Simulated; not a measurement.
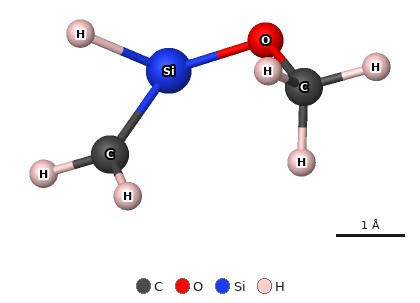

**Figure 1.** The structure as given in the input (ball-and-stick view, seen at an oblique angle). Bond lengths as drawn: C–H 1.11 to 1.12 Å, C–O 1.39 Å, C–Si 1.78 Å, H–Si 1.57 Å and O–Si 1.67 Å.

# C2H6OSi: molecular dynamics (part 1 of 3)

System: C2H6OSi.
Method: RKS LDA/def2-SVP.

It belongs to a series of runs on one base structure; here: dynamics from the highest image of the converged band.

## Input file
```yaml
crystal:
  periodic: [false, false, false]
  atoms:
    - { symbol: C, position_ang: [-0.492382, 1.346452, -0.636553] }
    - { symbol: O, position_ang: [0.843935, 0.952322, -0.64789] }
    - { symbol: Si, position_ang: [1.444691, -0.323556, 0.246001] }
    - { symbol: C, position_ang: [0.122687, -1.310936, 0.924599] }
    - { symbol: H, position_ang: [-1.126119, 0.667265, -1.258267] }
    - { symbol: H, position_ang: [-0.932997, 1.353646, 0.391357] }
    - { symbol: H, position_ang: [-0.58319, 2.374534, -1.051479] }
    - { symbol: H, position_ang: [1.295255, -1.728408, -0.443334] }
    - { symbol: H, position_ang: [-0.981341, -1.18708, 0.992036] }
    - { symbol: H, position_ang: [0.492461, -2.195439, 1.486433] }
basis:
  gaussian: { orbitals: def2-SVP }
hamiltonian:
  xc: lda
md:
  timestep: 0.5
  n_steps: 200
  ensemble: nve
  temperature: 100.0
  initial_velocities: maxwell_boltzmann
  seed: 10281
```

Command:
```bash
dft run input.yaml --threads 2 --pin off --max-ram 3072MiB --backend cpu --events-out ev --progress --plain --runs-dir out
```

## The program's output
```
Engine: dft, x86_64-unknown-linux-gnu
Functional definition: SPW92
  exchange = slater_x
  correlation = pw_c
1003 factors; their error is unknown
mean field evaluation 1: about -12004.9589 eV, gradient 8.0e1 eV
mean field evaluation 2: about -11954.5556 eV, gradient 1.5e2 eV
mean field evaluation 4: about -12021.0583 eV, gradient 1.8e1 eV
mean field evaluation 8: about -12021.6708 eV, gradient 1.1e-1 eV
mean field evaluation 16: about -12021.6157 eV, gradient 9.4e-4 eV
mean field -12021.61568739 eV, -441.7862279679 hartree, gradient 2.8e-5 eV, S^2 0.000000; 0 other end points of the search recorded, 0 dependent functions left out
the calculation of the forces begins
reference -12021.61571797 eV, -441.7862290917 hartree; 20, 20 occupied and 70, 70 virtual orbitals, 1003 factors
md step     0: t =     0.00 fs  T =   100.0 K  F+E_penalty+E_count = -12021.61568739 eV  E_kin = 0.103408 eV  conserved = -12021.51227939 eV  (30 SCF iters)
these checks for a lower state are left out or cut short: starts, cluster_reference, orbital_swaps, neighbouring_geometries, increment
1003 factors; their error is unknown
mean field -12021.61398074 eV, -441.7861652497 hartree, gradient 1.2e-5 eV, S^2 0.000000; 0 other end points of the search recorded, 0 dependent functions left out
the calculation of the forces begins
reference -12021.61401127 eV, -441.7861663716 hartree; 20, 20 occupied and 70, 70 virtual orbitals, 1003 factors
md step     1: t =     0.50 fs  T =    98.4 K  F+E_penalty+E_count = -12021.61398074 eV  E_kin = 0.101723 eV  conserved = -12021.51225738 eV  (32 SCF iters)
[... from here on the SCF iterations and repeated set-up lines of each step are left out, up to the last step ...]
md step     2: t =     1.00 fs  T =    93.7 K  F+E_penalty+E_count = -12021.60906074 eV  E_kin = 0.096858 eV  conserved = -12021.51220242 eV  (32 SCF iters)
md step     3: t =     1.50 fs  T =    86.7 K  F+E_penalty+E_count = -12021.60178319 eV  E_kin = 0.089653 eV  conserved = -12021.51213004 eV  (32 SCF iters)
md step     4: t =     2.00 fs  T =    78.5 K  F+E_penalty+E_count = -12021.59328339 eV  E_kin = 0.081225 eV  conserved = -12021.51205852 eV  (32 SCF iters)
md step     5: t =     2.50 fs  T =    70.3 K  F+E_penalty+E_count = -12021.58468991 eV  E_kin = 0.072686 eV  conserved = -12021.51200370 eV  (31 SCF iters)
md step     6: t =     3.00 fs  T =    62.8 K  F+E_penalty+E_count = -12021.57687224 eV  E_kin = 0.064897 eV  conserved = -12021.51197550 eV  (31 SCF iters)
md step     7: t =     3.50 fs  T =    56.4 K  F+E_penalty+E_count = -12021.57028386 eV  E_kin = 0.058308 eV  conserved = -12021.51197570 eV  (32 SCF iters)
md step     8: t =     4.00 fs  T =    51.2 K  F+E_penalty+E_count = -12021.56493249 eV  E_kin = 0.052934 eV  conserved = -12021.51199831 eV  (32 SCF iters)
md step     9: t =     4.50 fs  T =    46.8 K  F+E_penalty+E_count = -12021.56047334 eV  E_kin = 0.048442 eV  conserved = -12021.51203175 eV  (32 SCF iters)
md step    10: t =     5.00 fs  T =    42.9 K  F+E_penalty+E_count = -12021.55639204 eV  E_kin = 0.044330 eV  conserved = -12021.51206199 eV  (32 SCF iters)
md step    11: t =     5.50 fs  T =    38.8 K  F+E_penalty+E_count = -12021.55222686 eV  E_kin = 0.040151 eV  conserved = -12021.51207610 eV  (32 SCF iters)
md step    12: t =     6.00 fs  T =    34.5 K  F+E_penalty+E_count = -12021.54777230 eV  E_kin = 0.035707 eV  conserved = -12021.51206577 eV  (32 SCF iters)
md step    13: t =     6.50 fs  T =    30.1 K  F+E_penalty+E_count = -12021.54320765 eV  E_kin = 0.031177 eV  conserved = -12021.51203022 eV  (31 SCF iters)
md step    14: t =     7.00 fs  T =    26.2 K  F+E_penalty+E_count = -12021.53910567 eV  E_kin = 0.027128 eV  conserved = -12021.51197751 eV  (32 SCF iters)
md step    15: t =     7.50 fs  T =    23.6 K  F+E_penalty+E_count = -12021.53630150 eV  E_kin = 0.024378 eV  conserved = -12021.51192350 eV  (33 SCF iters)
md step    16: t =     8.00 fs  T =    23.0 K  F+E_penalty+E_count = -12021.53564275 eV  E_kin = 0.023755 eV  conserved = -12021.51188733 eV  (25 SCF iters)
md step    17: t =     8.50 fs  T =    25.0 K  F+E_penalty+E_count = -12021.53769095 eV  E_kin = 0.025806 eV  conserved = -12021.51188480 eV  (25 SCF iters)
md step    18: t =     9.00 fs  T =    29.5 K  F+E_penalty+E_count = -12021.54247860 eV  E_kin = 0.030557 eV  conserved = -12021.51192173 eV  (25 SCF iters)
md step    19: t =     9.50 fs  T =    36.2 K  F+E_penalty+E_count = -12021.54942207 eV  E_kin = 0.037431 eV  conserved = -12021.51199077 eV  (30 SCF iters)
md step    20: t =    10.00 fs  T =    43.9 K  F+E_penalty+E_count = -12021.55743831 eV  E_kin = 0.045365 eV  conserved = -12021.51207334 eV  (33 SCF iters)
md step    21: t =    10.50 fs  T =    51.3 K  F+E_penalty+E_count = -12021.56523374 eV  E_kin = 0.053087 eV  conserved = -12021.51214632 eV  (33 SCF iters)
md step    22: t =    11.00 fs  T =    57.5 K  F+E_penalty+E_count = -12021.57166398 eV  E_kin = 0.059474 eV  conserved = -12021.51219012 eV  (33 SCF iters)
md step    23: t =    11.50 fs  T =    61.7 K  F+E_penalty+E_count = -12021.57603946 eV  E_kin = 0.063844 eV  conserved = -12021.51219498 eV  (33 SCF iters)
md step    24: t =    12.00 fs  T =    63.9 K  F+E_penalty+E_count = -12021.57827971 eV  E_kin = 0.066117 eV  conserved = -12021.51216315 eV  (33 SCF iters)
md step    25: t =    12.50 fs  T =    64.6 K  F+E_penalty+E_count = -12021.57888044 eV  E_kin = 0.066773 eV  conserved = -12021.51210698 eV  (32 SCF iters)
md step    26: t =    13.00 fs  T =    64.5 K  F+E_penalty+E_count = -12021.57872222 eV  E_kin = 0.066678 eV  conserved = -12021.51204417 eV  (33 SCF iters)
md step    27: t =    13.50 fs  T =    64.6 K  F+E_penalty+E_count = -12021.57879384 eV  E_kin = 0.066802 eV  conserved = -12021.51199200 eV  (31 SCF iters)
md step    28: t =    14.00 fs  T =    65.7 K  F+E_penalty+E_count = -12021.57991876 eV  E_kin = 0.067956 eV  conserved = -12021.51196270 eV  (31 SCF iters)
md step    29: t =    14.50 fs  T =    68.3 K  F+E_penalty+E_count = -12021.58255982 eV  E_kin = 0.070599 eV  conserved = -12021.51196114 eV  (32 SCF iters)
md step    30: t =    15.00 fs  T =    72.3 K  F+E_penalty+E_count = -12021.58674444 eV  E_kin = 0.074761 eV  conserved = -12021.51198359 eV  (32 SCF iters)
md step    31: t =    15.50 fs  T =    77.5 K  F+E_penalty+E_count = -12021.59212121 eV  E_kin = 0.080101 eV  conserved = -12021.51201977 eV  (32 SCF iters)
md step    32: t =    16.00 fs  T =    83.2 K  F+E_penalty+E_count = -12021.59812309 eV  E_kin = 0.086068 eV  conserved = -12021.51205534 eV  (32 SCF iters)
md step    33: t =    16.50 fs  T =    89.1 K  F+E_penalty+E_count = -12021.60419620 eV  E_kin = 0.092121 eV  conserved = -12021.51207499 eV  (32 SCF iters)
md step    34: t =    17.00 fs  T =    94.7 K  F+E_penalty+E_count = -12021.61004266 eV  E_kin = 0.097977 eV  conserved = -12021.51206595 eV  (32 SCF iters)
md step    35: t =    17.50 fs  T =   100.4 K  F+E_penalty+E_count = -12021.61582218 eV  E_kin = 0.103801 eV  conserved = -12021.51202132 eV  (31 SCF iters)
md step    36: t =    18.00 fs  T =   106.7 K  F+E_penalty+E_count = -12021.62225840 eV  E_kin = 0.110316 eV  conserved = -12021.51194235 eV  (31 SCF iters)
md step    37: t =    18.50 fs  T =   114.9 K  F+E_penalty+E_count = -12021.63061056 eV  E_kin = 0.118771 eV  conserved = -12021.51183979 eV  (32 SCF iters)
md step    38: t =    19.00 fs  T =   126.5 K  F+E_penalty+E_count = -12021.64249983 eV  E_kin = 0.130768 eV  conserved = -12021.51173178 eV  (30 SCF iters)
md step    39: t =    19.50 fs  T =   143.1 K  F+E_penalty+E_count = -12021.65962947 eV  E_kin = 0.147993 eV  conserved = -12021.51163693 eV  (30 SCF iters)
md step    40: t =    20.00 fs  T =   166.3 K  F+E_penalty+E_count = -12021.68349489 eV  E_kin = 0.171927 eV  conserved = -12021.51156740 eV  (30 SCF iters)
md step    41: t =    20.50 fs  T =   197.0 K  F+E_penalty+E_count = -12021.71519915 eV  E_kin = 0.203677 eV  conserved = -12021.51152253 eV  (29 SCF iters)
md step    42: t =    21.00 fs  T =   235.9 K  F+E_penalty+E_count = -12021.75546715 eV  E_kin = 0.243978 eV  conserved = -12021.51148913 eV  (29 SCF iters)
md step    43: t =    21.50 fs  T =   283.7 K  F+E_penalty+E_count = -12021.80486525 eV  E_kin = 0.293420 eV  conserved = -12021.51144573 eV  (29 SCF iters)
md step    44: t =    22.00 fs  T =   341.1 K  F+E_penalty+E_count = -12021.86414423 eV  E_kin = 0.352770 eV  conserved = -12021.51137411 eV  (30 SCF iters)
md step    45: t =    22.50 fs  T =   409.3 K  F+E_penalty+E_count = -12021.93454332 eV  E_kin = 0.423272 eV  conserved = -12021.51127148 eV  (29 SCF iters)
md step    46: t =    23.00 fs  T =   490.0 K  F+E_penalty+E_count = -12022.01787528 eV  E_kin = 0.506715 eV  conserved = -12021.51116036 eV  (30 SCF iters)
md step    47: t =    23.50 fs  T =   585.2 K  F+E_penalty+E_count = -12022.11623788 eV  E_kin = 0.605141 eV  conserved = -12021.51109657 eV  (29 SCF iters)
md step    48: t =    24.00 fs  T =   696.3 K  F+E_penalty+E_count = -12022.23123914 eV  E_kin = 0.720066 eV  conserved = -12021.51117349 eV  (29 SCF iters)
md step    49: t =    24.50 fs  T =   823.1 K  F+E_penalty+E_count = -12022.36268382 eV  E_kin = 0.851165 eV  conserved = -12021.51151890 eV  (29 SCF iters)
md step    50: t =    25.00 fs  T =   961.7 K  F+E_penalty+E_count = -12022.50677002 eV  E_kin = 0.994490 eV  conserved = -12021.51227959 eV  (28 SCF iters)
md step    51: t =    25.50 fs  T =  1102.9 K  F+E_penalty+E_count = -12022.65405037 eV  E_kin = 1.140476 eV  conserved = -12021.51357409 eV  (31 SCF iters)
md step    52: t =    26.00 fs  T =  1230.6 K  F+E_penalty+E_count = -12022.78789179 eV  E_kin = 1.272507 eV  conserved = -12021.51538483 eV  (29 SCF iters)
md step    53: t =    26.50 fs  T =  1322.6 K  F+E_penalty+E_count = -12022.88506472 eV  E_kin = 1.367708 eV  conserved = -12021.51735632 eV  (30 SCF iters)
md step    54: t =    27.00 fs  T =  1356.5 K  F+E_penalty+E_count = -12022.92133464 eV  E_kin = 1.402766 eV  conserved = -12021.51856856 eV  (30 SCF iters)
md step    55: t =    27.50 fs  T =  1322.0 K  F+E_penalty+E_count = -12022.88477196 eV  E_kin = 1.367074 eV  conserved = -12021.51769840 eV  (30 SCF iters)
md step    56: t =    28.00 fs  T =  1237.0 K  F+E_penalty+E_count = -12022.79341404 eV  E_kin = 1.279207 eV  conserved = -12021.51420682 eV  (29 SCF iters)
md step    57: t =    28.50 fs  T =  1150.9 K  F+E_penalty+E_count = -12022.70020563 eV  E_kin = 1.190171 eV  conserved = -12021.51003449 eV  (29 SCF iters)
md step    58: t =    29.00 fs  T =  1117.7 K  F+E_penalty+E_count = -12022.66449387 eV  E_kin = 1.155751 eV  conserved = -12021.50874320 eV  (29 SCF iters)
md step    59: t =    29.50 fs  T =  1153.7 K  F+E_penalty+E_count = -12022.70440137 eV  E_kin = 1.193021 eV  conserved = -12021.51138020 eV  (28 SCF iters)
md step    60: t =    30.00 fs  T =  1226.1 K  F+E_penalty+E_count = -12022.78305560 eV  E_kin = 1.267903 eV  conserved = -12021.51515219 eV  (29 SCF iters)
md step    61: t =    30.50 fs  T =  1284.3 K  F+E_penalty+E_count = -12022.84526485 eV  E_kin = 1.328099 eV  conserved = -12021.51716607 eV  (30 SCF iters)
md step    62: t =    31.00 fs  T =  1296.9 K  F+E_penalty+E_count = -12022.85806592 eV  E_kin = 1.341083 eV  conserved = -12021.51698292 eV  (30 SCF iters)
md step    63: t =    31.50 fs  T =  1261.0 K  F+E_penalty+E_count = -12022.81965942 eV  E_kin = 1.304011 eV  conserved = -12021.51564827 eV  (30 SCF iters)
md step    64: t =    32.00 fs  T =  1191.6 K  F+E_penalty+E_count = -12022.74642120 eV  E_kin = 1.232260 eV  conserved = -12021.51416090 eV  (30 SCF iters)
md step    65: t =    32.50 fs  T =  1107.9 K  F+E_penalty+E_count = -12022.65865582 eV  E_kin = 1.145667 eV  conserved = -12021.51298859 eV  (31 SCF iters)
md step    66: t =    33.00 fs  T =  1026.0 K  F+E_penalty+E_count = -12022.57320420 eV  E_kin = 1.060996 eV  conserved = -12021.51220816 eV  (31 SCF iters)
md step    67: t =    33.50 fs  T =   957.4 K  F+E_penalty+E_count = -12022.50172386 eV  E_kin = 0.989988 eV  conserved = -12021.51173629 eV  (31 SCF iters)
md step    68: t =    34.00 fs  T =   909.1 K  F+E_penalty+E_count = -12022.45155086 eV  E_kin = 0.940087 eV  conserved = -12021.51146425 eV  (31 SCF iters)
md step    69: t =    34.50 fs  T =   885.6 K  F+E_penalty+E_count = -12022.42712305 eV  E_kin = 0.915812 eV  conserved = -12021.51131105 eV  (31 SCF iters)
md step    70: t =    35.00 fs  T =   889.5 K  F+E_penalty+E_count = -12022.43109964 eV  E_kin = 0.919864 eV  conserved = -12021.51123556 eV  (31 SCF iters)
md step    71: t =    35.50 fs  T =   922.3 K  F+E_penalty+E_count = -12022.46493850 eV  E_kin = 0.953704 eV  conserved = -12021.51123449 eV  (31 SCF iters)
md step    72: t =    36.00 fs  T =   984.0 K  F+E_penalty+E_count = -12022.52892731 eV  E_kin = 1.017586 eV  conserved = -12021.51134108 eV  (31 SCF iters)
md step    73: t =    36.50 fs  T =  1073.5 K  F+E_penalty+E_count = -12022.62167910 eV  E_kin = 1.110049 eV  conserved = -12021.51163053 eV  (31 SCF iters)
md step    74: t =    37.00 fs  T =  1186.4 K  F+E_penalty+E_count = -12022.73902220 eV  E_kin = 1.226789 eV  conserved = -12021.51223308 eV  (30 SCF iters)
md step    75: t =    37.50 fs  T =  1314.0 K  F+E_penalty+E_count = -12022.87213460 eV  E_kin = 1.358789 eV  conserved = -12021.51334543 eV  (30 SCF iters)
md step    76: t =    38.00 fs  T =  1440.5 K  F+E_penalty+E_count = -12023.00485029 eV  E_kin = 1.489639 eV  conserved = -12021.51521094 eV  (30 SCF iters)
md step    77: t =    38.50 fs  T =  1540.2 K  F+E_penalty+E_count = -12023.11063231 eV  E_kin = 1.592643 eV  conserved = -12021.51798898 eV  (31 SCF iters)
md step    78: t =    39.00 fs  T =  1576.4 K  F+E_penalty+E_count = -12023.15151517 eV  E_kin = 1.630168 eV  conserved = -12021.52134737 eV  (28 SCF iters)
md step    79: t =    39.50 fs  T =  1510.0 K  F+E_penalty+E_count = -12023.08520926 eV  E_kin = 1.561472 eV  conserved = -12021.52373699 eV  (29 SCF iters)
md step    80: t =    40.00 fs  T =  1322.9 K  F+E_penalty+E_count = -12022.89007290 eV  E_kin = 1.367970 eV  conserved = -12021.52210320 eV  (29 SCF iters)
md step    81: t =    40.50 fs  T =  1057.4 K  F+E_penalty+E_count = -12022.60792114 eV  E_kin = 1.093449 eV  conserved = -12021.51447215 eV  (29 SCF iters)
md step    82: t =    41.00 fs  T =   829.6 K  F+E_penalty+E_count = -12022.36338297 eV  E_kin = 0.857895 eV  conserved = -12021.50548763 eV  (29 SCF iters)
md step    83: t =    41.50 fs  T =   759.3 K  F+E_penalty+E_count = -12022.28982918 eV  E_kin = 0.785221 eV  conserved = -12021.50460865 eV  (30 SCF iters)
md step    84: t =    42.00 fs  T =   858.1 K  F+E_penalty+E_count = -12022.40006261 eV  E_kin = 0.887339 eV  conserved = -12021.51272315 eV  (30 SCF iters)
md step    85: t =    42.50 fs  T =  1019.1 K  F+E_penalty+E_count = -12022.57453365 eV  E_kin = 1.053788 eV  conserved = -12021.52074611 eV  (29 SCF iters)
md step    86: t =    43.00 fs  T =  1123.2 K  F+E_penalty+E_count = -12022.68449973 eV  E_kin = 1.161475 eV  conserved = -12021.52302472 eV  (29 SCF iters)
md step    87: t =    43.50 fs  T =  1120.1 K  F+E_penalty+E_count = -12022.67919691 eV  E_kin = 1.158260 eV  conserved = -12021.52093698 eV  (29 SCF iters)
md step    88: t =    44.00 fs  T =  1023.3 K  F+E_penalty+E_count = -12022.57577251 eV  E_kin = 1.058207 eV  conserved = -12021.51756526 eV  (29 SCF iters)
md step    89: t =    44.50 fs  T =   872.5 K  F+E_penalty+E_count = -12022.41688600 eV  E_kin = 0.902258 eV  conserved = -12021.51462824 eV  (29 SCF iters)
md step    90: t =    45.00 fs  T =   706.7 K  F+E_penalty+E_count = -12022.24338674 eV  E_kin = 0.730823 eV  conserved = -12021.51256381 eV  (31 SCF iters)
md step    91: t =    45.50 fs  T =   555.3 K  F+E_penalty+E_count = -12022.08548012 eV  E_kin = 0.574215 eV  conserved = -12021.51126472 eV  (31 SCF iters)
```

Time and hardware: the LDA/def2-SVP dynamics run behind this (10 atoms in its input) took 1.7 min of wall time on 2 threads of Intel Xeon Platinum 8581C (Emerald Rapids), with a peak memory of 0.14 GiB. The host was shared, so the time is rough. The program was a development build.
